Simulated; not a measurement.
## Run report: TaSn2, single-point calculation

System: TaSn2 (I4/mmm, 3 atoms in the cell).
Method: DFT PBE, scalar-relativistic, plane waves, PAW, no spin polarisation.

The structure was built on a prototype by a generator; it need not be a known phase. It belongs to a series of runs on one base structure; here: MoSi2 (C11b) type (I4/mmm, No. 139). Figures and captions count atoms from 1; the log counts them from 0 in places.

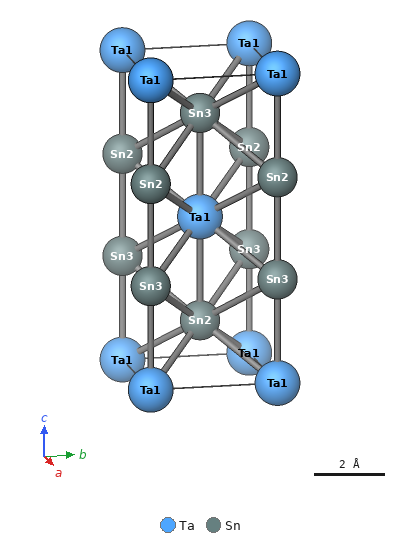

*The structure (ball-and-stick view of the cell 2 times as large as that of the calculation, set on its symmetry axes, seen slightly off an axis; atoms are numbered from 1 in the order of the input).*

**Input file**
```yaml
crystal:
  lattice:
    - [-1.8780203847, 1.8780203847, 4.6070187561]
    - [1.8780203847, -1.8780203847, 4.6070187561]
    - [1.8780203847, 1.8780203847, -4.6070187561]
  atoms:
    - { symbol: Ta, position: [0.0, 0.0, 0.0] }
    - { symbol: Sn, position: [0.665, 0.665, 0.0] }
    - { symbol: Sn, position: [0.335, 0.335, 0.0] }
basis:
  ecutwfc: 420
kpoints:
  mp_grid: { grid: [6, 6, 6] }
hamiltonian:
  xc: pbe
scf:
  occupations: { method: gaussian, width: 0.1 }
  lower_state_search: "off"
output:
  forces: true
  stress: true
  eigenvalues: true
```

Launch command:
```bash
dft run input.yaml --threads 1 --pin off --max-ram 2560MiB --backend cpu --events-out ev --progress --plain --runs-dir out
```

**Log**
```
basis.fft_grid_basis auto: the FFT boxes are laid along the combinations [[1, 0, 1], [0, 1, 1], [0, 0, 1]] of the cell's own vectors, 3.756, 3.756 and 5.318 Å long. The dense box has 27×27×36 points. Along the cell's own vectors, as sized, it would have 36×36×36, 1.78 times as many. Of the 16 symmetry operations that the crystal satisfies within crystal.symmetry.tolerance (time reversal apart; of a slab, those that keep its plane) the dense box along the cell's own vectors carries 16, and the one as laid loses 12 of those. basis.fft_grid_basis: typed keeps the cell's own vectors: state it where this run's energies or levels are differenced outside the engine with another run's, or held beside a run that keeps those vectors.
Engine: dft, aarch64-unknown-linux-gnu
Pseudopotentials: kind: paw
Pseudopotential: Ta, paw, valence charge 13, recommended cutoff 420 eV (normal), Ta.paw
Pseudopotential: Sn, paw, valence charge 14, recommended cutoff 420 eV (normal), Sn.paw
Functional definition: PBE
  parameter kappa = 0.804
  parameter beta = 0.06672455060314922
  exchange = pbe_x(kappa = kappa, mu = beta*pi^2/3)
  correlation = pbe_c(beta = beta)
Crystal: 3 atoms, lattice volume = 64.995 Å³
Basis set: ecut = 420 eV, 1267 PW (Γ), FFT grids on a1+a3, a2+a3, a3, exchange–correlation on 54×54×72 points (8 copies of the dense FFT grid, shifted against one another)
Bands: 25, of which v1, the nominal top of the filled ones, is band 21 counted from 1 (20 counted from 0)
Symmetry: 16 space group operations
Space group: I4/mmm (ITA 139), of the structure as read, at distance tolerance 4.0e-5 Å
k-points: 30 of 216
Non-local potential: Ta, projectors of the file, l = 0: 3, l = 1: 2, l = 2: 2, l = 3: 1
Non-local potential: Sn, projectors of the file, l = 0: 2, l = 1: 2, l = 2: 2, l = 3: 2
PAW form: soft (Blöchl's): semilocal exchange-correlation on the pseudo side does not see the compensation charge
PAW one-centre angular grid: Ta, 590 points (default); XC on 64 Gauss nodes
PAW one-centre angular grid: Sn, 590 points (default); XC on 64 Gauss nodes
Initial density: superposition of atomic densities (neutral atoms: chi_scale 0, normalization atom), corrected by the library's trained network
Initial wavefunctions: pseudopotential atomic-orbital guess
Functional: x = pbe(κ = 0.804, μ = 0.2195149727645171), c = pbe(β = 0.06672455060314922)
SCF iter   1: F=—  HF=-21980.311128 eV  |F-HF|=—  |Δ(HF+E_count)|=         —  Δρ=5.83e-3  dr2=3.86e-2  ethr=1.77e-3  ⟨swp⟩=5.8  Hψ=3453  notcnv=0
preconditioner: auto → Kerker (q_TF=auto, 2.527 Å⁻¹)  [metal: Δε(μ)=0.062 eV  Ē_g=16.809 eV  σ=0.100 eV  W_gap=0.32  n_scr=14 (ndim 8)  ℏωp=26.5 eV  f_vac=0.000  D(μ)=1.64/eV (n_scr^D=10)]
SCF iter   2: F=—  HF=-21980.304131 eV  |F-HF|=—  |Δ(HF+E_count)|=   7.00e-3  Δρ=2.64e-3  dr2=5.86e-3  ethr=9.42e-5  ⟨swp⟩=1.5  Hψ=1016  notcnv=0
SCF iter   3: F=—  HF=-21980.303072 eV  |F-HF|=—  |Δ(HF+E_count)|=   1.06e-3  Δρ=7.34e-4  dr2=4.28e-4  ethr=1.43e-5  ⟨swp⟩=2.0  Hψ=855  notcnv=0  defer=1
SCF iter   4: F=—  HF=-21980.303007 eV  |F-HF|=—  |Δ(HF+E_count)|=   6.46e-5  Δρ=1.44e-4  dr2=2.19e-5  ethr=1.04e-6  ⟨swp⟩=2.0  Hψ=926  notcnv=0  defer=1
SCF iter   5: F=—  HF=-21980.303006 eV  |F-HF|=—  |Δ(HF+E_count)|=   8.36e-7  Δρ=4.64e-5  dr2=1.49e-6  ethr=5.34e-8  ⟨swp⟩=2.8  Hψ=1323  notcnv=0  defer=1
SCF iter   6: F=-21980.303006 eV  HF=-21980.303006 eV  |F-HF|=1.36e-8  |Δ(HF+E_count)|=   1.89e-7  Δρ=8.85e-6  dr2=5.38e-8  ethr=2.44e-10  ⟨swp⟩=6.0  Hψ=3680  notcnv=0
SCF 1 converged in 6 iterations: F = -21980.303006 eV  dr2 = 5.38e-8
  greatest PAW one-centre occupation: 0.999 electrons in one spin orbital (limit 2), on the Ta atom at site 0 (counted from 0), in its partial waves of l = 0
```

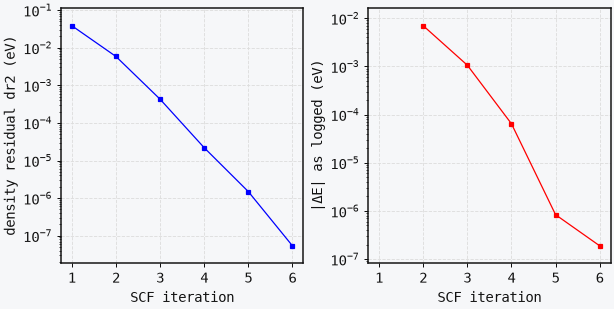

*Convergence of the self-consistent field: density residual dr2 and size of the energy change against the SCF iteration.*

The residual falls at every step.

```
SCF converged after 6 iterations
Free energy (F): -21980.303006 eV
Harris-Foulkes:  -21980.303006 eV  (|F-HF|=1.36e-8)
Internal energy: -21980.294462 eV  (E = F + TS)
E sigma→0 (E₀):  -21980.298734 eV
Entropy (-TS):   -0.008545 eV (-2.848 meV/atom)
Fermi energy:    14.409568 eV
--- Per-component energies (eV) ---
  E_band       = -219.139277
  E_kinetic    = 739.667152
  E_local      = -1993.574516  (includes V_loc(G=0)·N_el)
  E_nonlocal   = -50.078565
  E_hartree    = 1155.307771
  E_xc         = -982.470672
  E_vxc        = -395.301646  (∫ρ·V_xc dr)
  E_paw        = -16673.523900  (= ΣΔE_a)
  E_vpaw       = -830.472032  (= ΣTr[D̂ρ^β])
  E_aug_tail   = 0.000171  (compensation charges beyond the density's cutoff)
  E_ewald      = -4175.621902
  E_smearing   = -0.008545  (= −TS)
  E_closure    = 0.000000  (closes the sum)
  Σ components = -21980.303006   (vs F -21980.303006, Δ=0.00e0)
--- Forces (eV/Å), atoms counted from 1 ---
  atom   1  Ta     0.00000000     0.00000000     0.00000000
  atom   2  Sn     0.00000000    -0.00000000    -0.49097234
  atom   3  Sn     0.00000000    -0.00000000     0.49097234
  max |Σ_I F_I| component: 5.55e-17 eV/Å
--- Stress (GPa, compression-positive) ---
       -4.424022      -0.000000      -0.000000
       -0.000000      -4.424022      -0.000000
        0.000000       0.000000      -0.769319
  P = ⅓ Tr σ = -3.2058 GPa (-32.058 kbar)
--- Band table (eV; the first three rows and the last of 30) ---
  k-point 0: bands = ["-53.6602", "-20.1301", "-20.1020", "-20.1020", "-6.6466", "-6.6282", "-6.5759", "-6.5572", "-6.5572", "-6.5105", "-6.4812", "-6.4812", "-6.4732", "-6.4022", "3.1966", "10.2005", "10.8514", "13.1852", "13.1852", "13.3741", "15.8813", "16.6688", "17.8070", "17.8793", "17.8793"]
  k-point 1: bands = ["-53.6597", "-20.1278", "-20.1136", "-20.1131", "-6.6706", "-6.6056", "-6.5847", "-6.5776", "-6.5481", "-6.5024", "-6.4853", "-6.4846", "-6.4495", "-6.3873", "3.8514", "10.2322", "10.7193", "12.1312", "13.3495", "13.6236", "13.8232", "16.3479", "17.1383", "17.9843", "18.0129"]
  k-point 2: bands = ["-53.6587", "-20.1356", "-20.1351", "-20.1237", "-6.6981", "-6.5926", "-6.5858", "-6.5755", "-6.5260", "-6.5001", "-6.4954", "-6.4601", "-6.4474", "-6.3740", "5.6242", "9.6118", "10.4451", "10.6710", "12.8645", "13.2396", "13.5019", "16.6069", "17.3919", "17.6254", "17.7961"]
  k-point 29: bands = ["-53.6602", "-20.1319", "-20.1018", "-20.1018", "-6.7007", "-6.6404", "-6.6359", "-6.6203", "-6.6203", "-6.4613", "-6.4183", "-6.4183", "-6.4128", "-6.3920", "4.6864", "5.8948", "13.2300", "13.5984", "14.2877", "14.2877", "15.0075", "15.0075", "15.8821", "17.2165", "18.6942"]
```

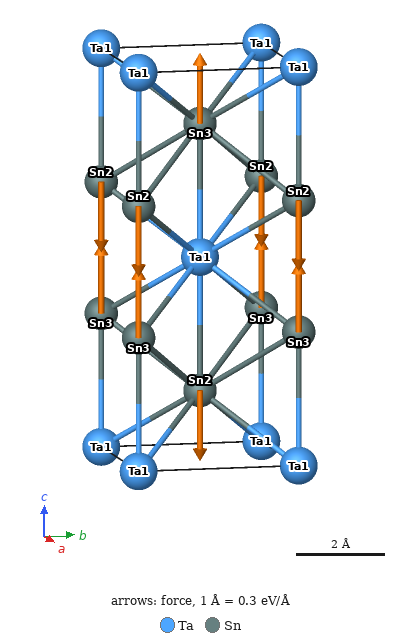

*Forces on the atoms as orange arrows (ball-and-stick view of the cell 2 times as large as that of the calculation, set on its symmetry axes, seen slightly off an axis; atoms are numbered from 1 in the order of the input).*

The largest act on Sn2, Sn3 (0.49 eV/Å). The geometry is not a stationary point of this energy.

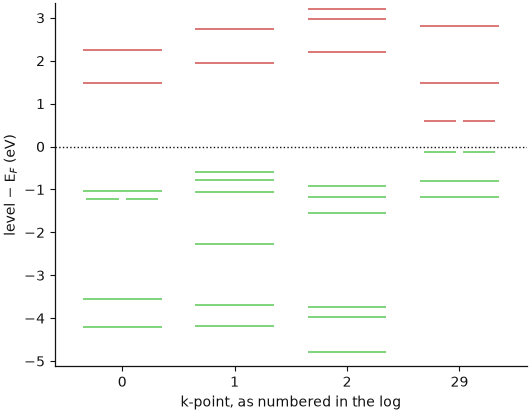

*Kohn–Sham levels near the Fermi level (dotted) at the few k-points that the log prints; levels within 0.02 eV of each other stand side by side.*

The system is metallic on the full mesh.

**Key numbers**

| quantity | value |
| --- | --- |
| outcome | converged |
| space group (tolerance 0.01 Å) | I4/mmm (139) |
| electrons treated | 41 |
| free energy | −21980.3030 eV |
| Fermi energy | 14.410 eV |
| gap on the k-point mesh | none (metallic) |
| pressure | −3.21 GPa |
| largest force (length of the vector) | 0.491 eV/Å |
| hardware | 1 thread of Arm Neoverse V1, 24 GiB of memory available, shared host |
| wall time | 3 s |
| peak memory | 0.34 GiB |

**Remarks**

Spin–orbit coupling is left out, which matters for Ta.
